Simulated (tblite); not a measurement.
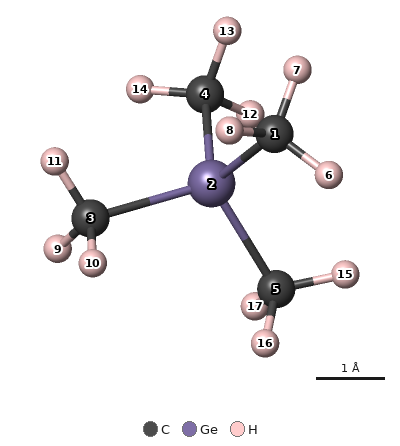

*The input geometry (ball-and-stick view, seen at a tilt; atoms are numbered from 1 in the order of the input). Sticks mark near contacts.*

Bond lengths as drawn: C–Ge 1.92 to 1.94 Å and C–H 1.02 to 1.07 Å.

## Run report: C4H12Ge, geometry relaxation (part 1 of 2)

System: C4H12Ge.
Method: GFN2-xTB geometry optimisation, gas phase (tblite 0.8.0).

The input:
```
{"job": {"kind": "relax", "xc": "GFN2-xTB", "basis": "xTB"}, "charge": 0, "multiplicity": 1}
C      0.321413     0.893237     2.283080
Ge    -0.005240    -0.387080     0.877752
C     -0.623330     0.554042    -0.697201
C      1.612775    -1.332731     0.477751
C     -1.369912    -1.618990     1.466442
H     -0.333918     0.736070     3.071052
H      1.288080     0.815491     2.621911
H      0.178185     1.857302     1.901889
H     -0.853291    -0.153545    -1.443081
H     -1.455894     1.102948    -0.487153
H      0.126403     1.172150    -1.043413
H      1.512796    -2.329421     0.851650
H      2.424541    -0.867064     0.984446
H      1.786140    -1.362617    -0.537800
H     -1.155934    -1.935217     2.436872
H     -2.299823    -1.171517     1.433509
H     -1.382503    -2.448239     0.860519
```

The first line tells a small driver script what to run in tblite; the rest is the geometry in Å.

Command:
```bash
OMP_NUM_THREADS=1 python <driver script> task.json out
```

Output:
```
step      E/eV     max force
  0    -450.47814    2.685
  1    -450.89847    0.845
  2    -450.98591    0.749
  3    -451.05409    0.508
  4    -451.08673    0.324
  5    -451.11455    0.292
  6    -451.14113    0.388
  7    -451.16393    0.419
  8    -451.17660    0.232
  9    -451.17961    0.059
 10    -451.18001    0.040
 11    -451.18015    0.032
 12    -451.18030    0.021
 13    -451.18040    0.021
 14    -451.18046    0.023
 15    -451.18054    0.026
 16    -451.18070    0.034
 17    -451.18100    0.047
 18    -451.18149    0.086
 19    -451.18212    0.106
 20    -451.18271    0.084
 21    -451.18319    0.057
 22    -451.18360    0.051
 23    -451.18400    0.066
 24    -451.18436    0.072
 25    -451.18466    0.050
 26    -451.18494    0.050
 27    -451.18529    0.048
 28    -451.18567    0.066
 29    -451.18595    0.049
 30    -451.18611    0.030
 31    -451.18625    0.035
 32    -451.18652    0.070
 33    -451.18715    0.136
 34    -451.18865    0.229
 35    -451.19123    0.320
 36    -451.19345    0.262
 37    -451.17965    0.478
 38    -451.19680    0.092
 39    -451.19758    0.052
 40    -451.19890    0.160
 41    -451.19978    0.177
 42    -451.20353    0.174
 43    -451.20553    0.090
 44    -451.20695    0.090
 45    -451.20804    0.094
 46    -451.20921    0.056
 47    -451.20961    0.082
 48    -451.21004    0.061
 49    -451.21039    0.050
 50    -451.21128    0.069
 51    -451.21200    0.081
 52    -451.21288    0.073
 53    -451.21367    0.061
 54    -451.21450    0.068
 55    -451.21516    0.098
 56    -451.21186    0.306
 57    -451.21603    0.062
 58    -451.21648    0.050
 59    -451.21284    0.297
 60    -451.21708    0.030
 61    -451.21740    0.028
 62    -451.21583    0.228
 63    -451.21786    0.025
 64    -451.21812    0.025
 65    -451.21764    0.165
 66    -451.21862    0.025
 67    -451.21884    0.026
 68    -451.21912    0.113
 69    -451.21961    0.022
 70    -451.21987    0.020
 71    -451.22040    0.037
 72    -451.22059    0.037
 73    -451.22087    0.042
 74    -451.22134    0.046
 75    -451.21982    0.159
 76    -451.22203    0.099
 77    -451.22243    0.071
 78    -451.21352    0.366
 79    -451.22302    0.053
 80    -451.22339    0.047
 81    -451.22384    0.118
 82    -451.22469    0.031
 83    -451.22505    0.034
 84    -451.22600    0.092
 85    -451.22665    0.041
 86    -451.22734    0.074
 87    -451.22842    0.100
 88    -451.22948    0.114
 89    -451.23129    0.104
 90    -451.23242    0.088
 91    -451.23329    0.055
 92    -451.23364    0.037
 93    -451.23388    0.041
 94    -451.23415    0.035
 95    -451.23434    0.041
 96    -451.23485    0.061
 97    -451.23544    0.066
 98    -451.23616    0.055
 99    -451.23673    0.048
100    -451.23725    0.044
101    -451.23788    0.048
102    -451.23856    0.059
103    -451.23861    0.116
104    -451.23953    0.051
105    -451.23989    0.047
106    -451.24038    0.055
107    -451.24082    0.051
108    -451.24114    0.025
109    -451.24131    0.028
110    -451.24137    0.020
111    -451.24143    0.017
112    -451.24149    0.020
113    -451.24154    0.018
114    -451.24160    0.017
115    -451.24166    0.014
116    -451.24169    0.012
117    -451.24172    0.013
118    -451.24175    0.014
119    -451.24178    0.015
120    -451.24182    0.015
121    -451.24188    0.014
122    -451.24195    0.018
123    -451.24206    0.021
124    -451.24217    0.026
125    -451.24225    0.021
126    -451.24229    0.015
127    -451.24233    0.014
128    -451.24236    0.013
129    -451.24240    0.014
130    -451.24242    0.010
131    -451.24245    0.012
132    -451.24247    0.012
133    -451.24250    0.009
134    -451.24252    0.011
135    -451.24253    0.012
136    -451.24255    0.011
137    -451.24257    0.012
138    -451.24260    0.014
139    -451.24264    0.015
140    -451.24267    0.014
141    -451.24270    0.018
142    -451.24273    0.014
143    -451.24276    0.013
144    -451.24278    0.010
145    -451.24280    0.013
146    -451.24283    0.018
147    -451.24288    0.017
148    -451.24292    0.020
149    -451.24295    0.017
150    -451.24298    0.012
151    -451.24301    0.014
152    -451.24305    0.012
153    -451.24309    0.015
154    -451.24312    0.011
155    -451.24314    0.013
156    -451.24316    0.011
157    -451.24318    0.010
158    -451.24319    0.008
159    -451.24320    0.007
```

Trajectory as extended XYZ (Å, eV, eV/Å), 28 frames, from step=0 to step=159:
```
17
Properties=species:S:1:pos:R:3:forces:R:3 step=0 energy=-450.47814
C     0.3214    0.8932    2.2831   -0.5840  -0.2580  -1.0010
Ge   -0.0052   -0.3871    0.8778   -0.3770   0.2380  -0.0600
C    -0.6233    0.5540   -0.6972    0.6980  -1.5850   0.4030
C     1.6128   -1.3327    0.4778   -0.1330  -0.2830   1.3480
C    -1.3699   -1.6190    1.4664    0.9810   0.7580   0.0590
H    -0.3339    0.7361    3.0711   -1.1440  -0.1530   1.4940
H     1.2881    0.8155    2.6219    2.1480  -0.1080   0.8730
H     0.1782    1.8573    1.9019   -0.2060   1.4730  -0.3750
H    -0.8533   -0.1535   -1.4431   -0.3200  -0.7330  -1.0010
H    -1.4559    1.1029   -0.4872   -2.1940   1.4770   0.4650
H     0.1264    1.1721   -1.0434    1.4770   1.3340  -0.8170
H     1.5128   -2.3294    0.8516    0.1790  -0.6720   0.1340
H     2.4245   -0.8671    0.9844    0.7580   0.2240   0.2040
H     1.7861   -1.3626   -0.5378    0.5370  -0.1330  -1.9990
H    -1.1559   -1.9352    2.4369    0.1920  -0.4910   1.6050
H    -2.2998   -1.1715    1.4335   -1.9010   0.8520   0.0750
H    -1.3825   -2.4482    0.8605   -0.1100  -1.9390  -1.4080
17
Properties=species:S:1:pos:R:3:forces:R:3 step=6 energy=-451.14113
C     0.3278    0.9457    2.3254   -0.0800  -0.2260  -0.2570
Ge   -0.0175   -0.3810    0.8795    0.0250  -0.0060  -0.0080
C    -0.6385    0.5701   -0.7527    0.1140  -0.1960   0.3090
C     1.6607   -1.3736    0.4815   -0.1920   0.1090   0.0600
C    -1.4110   -1.6661    1.4823    0.2620   0.2630  -0.1100
H    -0.3618    0.7665    3.1427    0.0800   0.1600   0.0920
H     1.3491    0.8381    2.6758   -0.0700   0.1460   0.1090
H     0.1758    1.9434    1.9281    0.0610   0.0680   0.1940
H    -0.8779   -0.1607   -1.5179   -0.0460   0.1550  -0.1070
H    -1.5202    1.1524   -0.5062    0.0080   0.0490  -0.1890
H     0.1542    1.2244   -1.1001   -0.1260   0.0480  -0.1350
H     1.5683   -2.3899    0.8513    0.1650  -0.0070  -0.0690
H     2.4942   -0.8849    0.9752    0.0870  -0.1150  -0.0700
H     1.8389   -1.3894   -0.5883    0.0960  -0.0980   0.0320
H    -1.1818   -1.9695    2.4988   -0.1420  -0.1480  -0.0360
H    -2.3761   -1.1717    1.4593   -0.0860  -0.1800   0.0460
H    -1.4136   -2.5290    0.8234   -0.1570  -0.0230   0.1380
17
Properties=species:S:1:pos:R:3:forces:R:3 step=12 energy=-451.18030
C     0.3247    0.9481    2.3252    0.0010   0.0140   0.0140
Ge   -0.0133   -0.3819    0.8799   -0.0070   0.0040   0.0090
C    -0.6373    0.5670   -0.7511    0.0000   0.0040  -0.0130
C     1.6657   -1.3777    0.4812    0.0150  -0.0060  -0.0030
C    -1.4099   -1.6623    1.4818   -0.0110  -0.0070   0.0080
H    -0.3517    0.7950    3.1607   -0.0030   0.0050  -0.0070
H     1.3414    0.8622    2.6972   -0.0090   0.0060   0.0080
H     0.1849    1.9616    1.9614    0.0040  -0.0050   0.0010
H    -0.8865   -0.1371   -1.5398    0.0040   0.0000   0.0070
H    -1.5214    1.1608   -0.5360    0.0080  -0.0100   0.0010
H     0.1351    1.2336   -1.1242   -0.0050  -0.0020   0.0000
H     1.6020   -2.4001    0.8415    0.0060   0.0030   0.0030
H     2.5170   -0.9051    0.9615    0.0090   0.0000  -0.0110
H     1.8584   -1.4084   -0.5868   -0.0140  -0.0090  -0.0030
H    -1.2060   -1.9943    2.4961    0.0020  -0.0160  -0.0130
H    -2.3922   -1.1990    1.4704    0.0080   0.0010   0.0030
H    -1.4403   -2.5376    0.8391   -0.0070   0.0180  -0.0030
17
Properties=species:S:1:pos:R:3:forces:R:3 step=18 energy=-451.18149
C     0.3231    0.9551    2.3319   -0.0070  -0.0170  -0.0190
Ge   -0.0120   -0.3795    0.8878    0.0780  -0.0230  -0.0290
C    -0.6330    0.5638   -0.7513   -0.0010  -0.0090   0.0350
C     1.6698   -1.3786    0.4802   -0.0250   0.0020  -0.0020
C    -1.4117   -1.6618    1.4839    0.0210   0.0040  -0.0290
H    -0.3620    0.8045    3.1597   -0.0130   0.0130   0.0160
H     1.3357    0.8700    2.7133    0.0040  -0.0110   0.0080
H     0.1887    1.9661    1.9616   -0.0060   0.0190  -0.0030
H    -0.8818   -0.1427   -1.5373    0.0080  -0.0150   0.0020
H    -1.5185    1.1533   -0.5350   -0.0250   0.0120   0.0000
H     0.1334    1.2347   -1.1282    0.0150  -0.0110   0.0110
H     1.6125   -2.3986    0.8482   -0.0080   0.0050   0.0190
H     2.5315   -0.9050    0.9420   -0.0270   0.0110  -0.0250
H     1.8413   -1.4210   -0.5915   -0.0030   0.0080   0.0130
H    -1.2048   -2.0192    2.4883   -0.0020   0.0160   0.0080
H    -2.3909   -1.1935    1.4800   -0.0110   0.0170   0.0360
H    -1.4507   -2.5229    0.8248    0.0010  -0.0210  -0.0390
17
Properties=species:S:1:pos:R:3:forces:R:3 step=24 energy=-451.18436
C     0.3167    0.9654    2.3411   -0.0020  -0.0020   0.0040
Ge    0.0050   -0.3790    0.9014   -0.0670   0.0210   0.0140
C    -0.6235    0.5524   -0.7385   -0.0030   0.0010  -0.0020
C     1.6714   -1.3819    0.4761   -0.0050   0.0080  -0.0070
C    -1.4066   -1.6586    1.4753    0.0000   0.0010   0.0020
H    -0.3908    0.8292    3.1533   -0.0010   0.0040  -0.0010
H     1.3184    0.8794    2.7506   -0.0010  -0.0080  -0.0010
H     0.1957    1.9736    1.9561    0.0100  -0.0060   0.0010
H    -0.8630   -0.1643   -1.5188   -0.0070  -0.0020   0.0040
H    -1.5163    1.1340   -0.5276    0.0010   0.0030  -0.0120
H     0.1366    1.2261   -1.1235    0.0050   0.0030   0.0180
H     1.6280   -2.3897    0.8769    0.0180  -0.0010   0.0030
H     2.5497   -0.8924    0.8843    0.0000   0.0150   0.0060
H     1.7944   -1.4484   -0.6003    0.0240  -0.0430  -0.0120
H    -1.1964   -2.0650    2.4607    0.0370  -0.0020  -0.0190
H    -2.3761   -1.1701    1.5171    0.0110   0.0020  -0.0160
H    -1.4725   -2.4859    0.7741   -0.0210   0.0070   0.0150
17
Properties=species:S:1:pos:R:3:forces:R:3 step=30 energy=-451.18611
C     0.3109    0.9712    2.3491    0.0050  -0.0070  -0.0040
Ge    0.0058   -0.3766    0.9086    0.0080  -0.0060  -0.0100
C    -0.6218    0.5475   -0.7315   -0.0010   0.0110  -0.0140
C     1.6707   -1.3828    0.4703    0.0110  -0.0020   0.0070
C    -1.4048   -1.6573    1.4685   -0.0050  -0.0060   0.0070
H    -0.4100    0.8495    3.1522    0.0020  -0.0100  -0.0130
H     1.3057    0.8794    2.7741   -0.0020  -0.0180  -0.0020
H     0.2061    1.9779    1.9552    0.0100  -0.0110  -0.0030
H    -0.8535   -0.1772   -1.5068    0.0020   0.0190  -0.0140
H    -1.5183    1.1272   -0.5319    0.0020   0.0070  -0.0040
H     0.1408    1.2207   -1.1116   -0.0080   0.0090  -0.0170
H     1.6465   -2.3801    0.8990   -0.0020   0.0120   0.0280
H     2.5537   -0.8762    0.8471   -0.0010   0.0170  -0.0010
H     1.7770   -1.4857   -0.6059   -0.0090   0.0030   0.0090
H    -1.1748   -2.0941    2.4357   -0.0080  -0.0060   0.0050
H    -2.3654   -1.1556    1.5397   -0.0040  -0.0110   0.0250
H    -1.4983   -2.4632    0.7464   -0.0010  -0.0010   0.0010
17
Properties=species:S:1:pos:R:3:forces:R:3 step=36 energy=-451.19345
C     0.3100    0.9454    2.3453   -0.0080  -0.0230  -0.0500
Ge   -0.0031   -0.3821    0.8852   -0.2450   0.0600   0.0740
C    -0.6254    0.5723   -0.7508    0.0350  -0.0480   0.0140
C     1.6724   -1.3702    0.4816   -0.0040  -0.0410   0.0270
C    -1.4137   -1.6715    1.4712    0.0790   0.1090  -0.0310
H    -0.4509    0.8665    3.1150   -0.0250  -0.0110  -0.0090
H     1.2768    0.7992    2.8163    0.0120  -0.0140  -0.0130
H     0.2772    1.9537    1.9442    0.0250   0.0180   0.0160
H    -0.8376   -0.1470   -1.5345   -0.0350  -0.0320  -0.0520
H    -1.5265    1.1517   -0.5724    0.0120  -0.0350   0.0680
H     0.1390    1.2477   -1.1210    0.0470   0.0270   0.0210
H     1.7135   -2.2990    1.0408    0.0040  -0.0240   0.0430
H     2.5352   -0.7758    0.7559    0.0930   0.0480  -0.0060
H     1.7502   -1.6134   -0.5718   -0.0260   0.0040  -0.0640
H    -1.1080   -2.1747    2.3855   -0.0250   0.0020  -0.0540
H    -2.3530   -1.1570    1.6636    0.0720  -0.0330  -0.0210
H    -1.5854   -2.4210    0.7040   -0.0110  -0.0070   0.0370
17
Properties=species:S:1:pos:R:3:forces:R:3 step=42 energy=-451.20353
C     0.2984    0.9370    2.3463    0.0020   0.0390   0.0200
Ge   -0.0148   -0.3778    0.8838    0.0270  -0.0140   0.0060
C    -0.6153    0.5694   -0.7584   -0.0050  -0.0100   0.0070
C     1.6709   -1.3598    0.4931    0.1190  -0.0320  -0.0220
C    -1.4085   -1.6691    1.4608   -0.0580  -0.0820   0.0200
H    -0.5069    0.9001    3.0758    0.0440   0.0290  -0.0340
H     1.2337    0.7406    2.8646   -0.0550  -0.0150  -0.0210
H     0.3453    1.9447    1.9416    0.0000  -0.0140   0.0430
H    -0.8202   -0.1463   -1.5504    0.0120   0.0400   0.0010
H    -1.5221    1.1382   -0.5743    0.0040  -0.0090   0.0090
H     0.1496    1.2582   -1.1078   -0.0170  -0.0330  -0.0010
H     1.7821   -2.2148    1.1615    0.0110   0.1370  -0.1060
H     2.5336   -0.7055    0.6284   -0.1150  -0.1190  -0.0320
H     1.6828   -1.7244   -0.5342   -0.0020   0.0200   0.1480
H    -1.0569   -2.2654    2.3009   -0.0160   0.0510  -0.0470
H    -2.3121   -1.1498    1.7728    0.0410  -0.0300  -0.0350
H    -1.6692   -2.3504    0.6537    0.0070   0.0430   0.0420
17
Properties=species:S:1:pos:R:3:forces:R:3 step=48 energy=-451.21004
C     0.2881    0.9334    2.3436   -0.0020  -0.0090   0.0210
Ge   -0.0209   -0.3810    0.8793    0.0140   0.0040  -0.0170
C    -0.6104    0.5661   -0.7638   -0.0140   0.0320  -0.0250
C     1.6752   -1.3478    0.5032   -0.0270   0.0160  -0.0050
C    -1.4133   -1.6796    1.4523    0.0530   0.0280  -0.0130
H    -0.5470    0.9450    3.0362   -0.0320   0.0040   0.0100
H     1.1808    0.6722    2.9027    0.0200  -0.0020   0.0280
H     0.4160    1.9407    1.9597    0.0140  -0.0110  -0.0430
H    -0.8066   -0.1254   -1.5778    0.0040  -0.0470   0.0310
H    -1.5194    1.1287   -0.5770   -0.0250   0.0250   0.0050
H     0.1539    1.2614   -1.0969    0.0170   0.0270   0.0060
H     1.8621   -2.1058    1.2568    0.0090  -0.0150   0.0270
H     2.5166   -0.6619    0.5001    0.0110   0.0120  -0.0250
H     1.6317   -1.8368   -0.4643    0.0150  -0.0240  -0.0220
H    -1.0123   -2.3366    2.2182   -0.0420  -0.0230   0.0120
H    -2.2711   -1.1584    1.8653   -0.0290  -0.0110   0.0000
H    -1.7530   -2.2894    0.6208    0.0160  -0.0060   0.0100
17
Properties=species:S:1:pos:R:3:forces:R:3 step=54 energy=-451.21450
C     0.2817    0.9329    2.3552    0.0070   0.0120   0.0060
Ge   -0.0148   -0.3775    0.8860    0.0000  -0.0240   0.0100
C    -0.6087    0.5722   -0.7556    0.0160  -0.0130  -0.0040
C     1.6796   -1.3433    0.4969    0.0250  -0.0380   0.0070
C    -1.4078   -1.6824    1.4459   -0.0150   0.0020  -0.0030
H    -0.5843    0.9927    3.0077   -0.0030  -0.0100  -0.0140
H     1.1379    0.6453    2.9587   -0.0150   0.0270   0.0000
H     0.4637    1.9254    1.9529    0.0420  -0.0170   0.0150
H    -0.7842   -0.1378   -1.5583   -0.0430  -0.0030  -0.0070
H    -1.5257    1.1273   -0.5809    0.0140  -0.0130  -0.0100
H     0.1535    1.2686   -1.0927   -0.0040   0.0270   0.0230
H     1.9204   -2.0266    1.3082    0.0010   0.0300  -0.0330
H     2.5090   -0.6488    0.3858   -0.0470  -0.0270  -0.0180
H     1.5960   -1.9248   -0.4187    0.0070   0.0420   0.0530
H    -1.0119   -2.3984    2.1610    0.0060   0.0220  -0.0220
H    -2.2418   -1.1684    1.9144   -0.0160   0.0080  -0.0040
H    -1.7922   -2.2315    0.5917    0.0220  -0.0240   0.0010
17
Properties=species:S:1:pos:R:3:forces:R:3 step=60 energy=-451.21708
C     0.2788    0.9291    2.3558    0.0080  -0.0100  -0.0040
Ge   -0.0170   -0.3789    0.8849   -0.0030  -0.0150   0.0000
C    -0.6066    0.5740   -0.7563   -0.0070   0.0000  -0.0020
C     1.6813   -1.3390    0.5012   -0.0150   0.0030   0.0070
C    -1.4102   -1.6859    1.4408    0.0030   0.0120  -0.0080
H    -0.6040    1.0184    2.9816   -0.0030   0.0080  -0.0110
H     1.1063    0.6145    2.9837    0.0030   0.0060   0.0290
H     0.5112    1.9125    1.9590    0.0180   0.0030  -0.0010
H    -0.7836   -0.1311   -1.5630    0.0000   0.0010  -0.0090
H    -1.5254    1.1259   -0.5837   -0.0110   0.0010   0.0150
H     0.1527    1.2782   -1.0837    0.0030  -0.0020   0.0000
H     1.9656   -1.9592    1.3458    0.0130  -0.0070   0.0150
H     2.4889   -0.6392    0.3100    0.0030   0.0180  -0.0050
H     1.5795   -1.9809   -0.3682   -0.0140  -0.0100  -0.0120
H    -1.0014   -2.4269    2.1209    0.0140   0.0040   0.0110
H    -2.2258   -1.1794    1.9482   -0.0180   0.0010  -0.0150
H    -1.8197   -2.2074    0.5813    0.0050  -0.0130  -0.0100
17
Properties=species:S:1:pos:R:3:forces:R:3 step=66 energy=-451.21862
C     0.2784    0.9253    2.3579    0.0080  -0.0010   0.0050
Ge   -0.0179   -0.3812    0.8856    0.0000   0.0180  -0.0060
C    -0.6068    0.5768   -0.7539   -0.0100  -0.0010   0.0020
C     1.6827   -1.3357    0.5029    0.0110  -0.0010  -0.0050
C    -1.4116   -1.6893    1.4354    0.0020  -0.0040  -0.0040
H    -0.6214    1.0471    2.9541    0.0110   0.0170  -0.0160
H     1.0749    0.5898    3.0152   -0.0110  -0.0020   0.0150
H     0.5567    1.8980    1.9630    0.0050  -0.0090   0.0030
H    -0.7803   -0.1270   -1.5628    0.0090   0.0110  -0.0090
H    -1.5282    1.1254   -0.5832   -0.0060  -0.0050   0.0220
H     0.1510    1.2855   -1.0762   -0.0030  -0.0160  -0.0030
H     2.0095   -1.8945    1.3755    0.0060   0.0040  -0.0110
H     2.4685   -0.6340    0.2369   -0.0120  -0.0070   0.0080
H     1.5633   -2.0342   -0.3201   -0.0090   0.0010   0.0050
H    -0.9942   -2.4514    2.0867    0.0020   0.0100   0.0120
H    -2.2138   -1.1904    1.9716   -0.0060  -0.0090  -0.0210
H    -1.8403   -2.1852    0.5697    0.0030  -0.0060   0.0010
```

The GFN2-xTB geometry optimisation behind this (17 atoms in its input) took 1.8 s (wall time) on one thread of Arm Neoverse V1. The host was shared with other jobs.
